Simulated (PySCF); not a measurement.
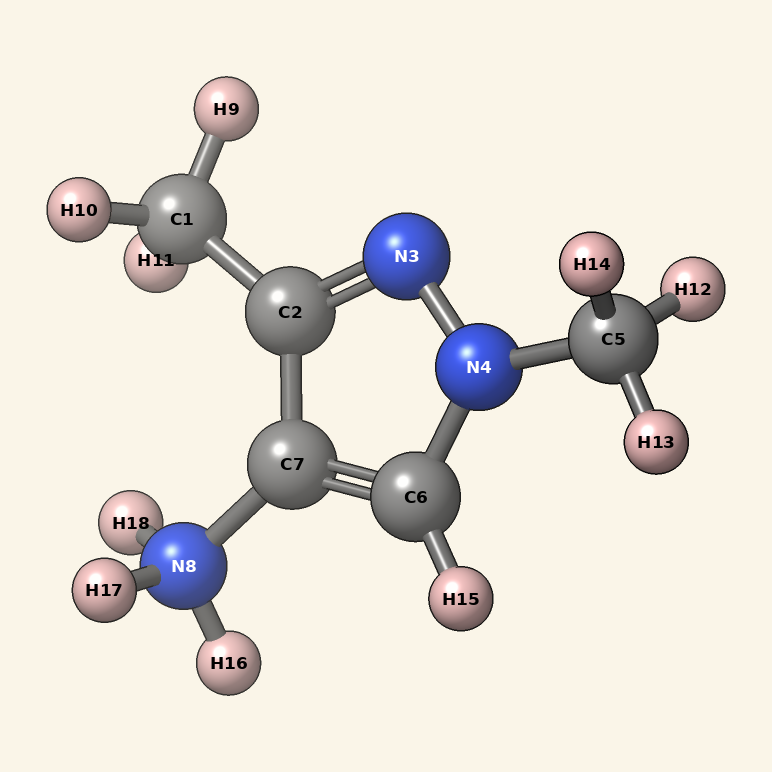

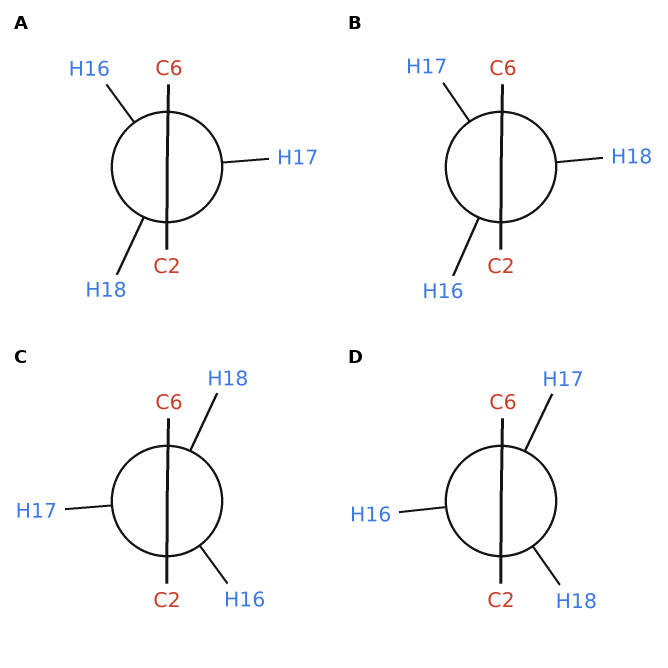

Atoms fade into the background with distance from the viewer. Bonds that would overlap in a projection are set slightly apart. Charge +1, singlet. The computed structure is the end point of a PBE0-D3(BJ)/def2-SVP optimisation. No frequency run is at hand to confirm it as a minimum.

> Which Newman projection shows the view along C7–N8, with C7 in front?

A. The torsion angle C2–C7–N8–H16 is 144°, anticlinal.

Run time: the PBE0-D3(BJ)/def2-SVP geometry optimisation behind this (18 atoms in its input) took 2.4 min (wall time) on one thread (processor not recorded).
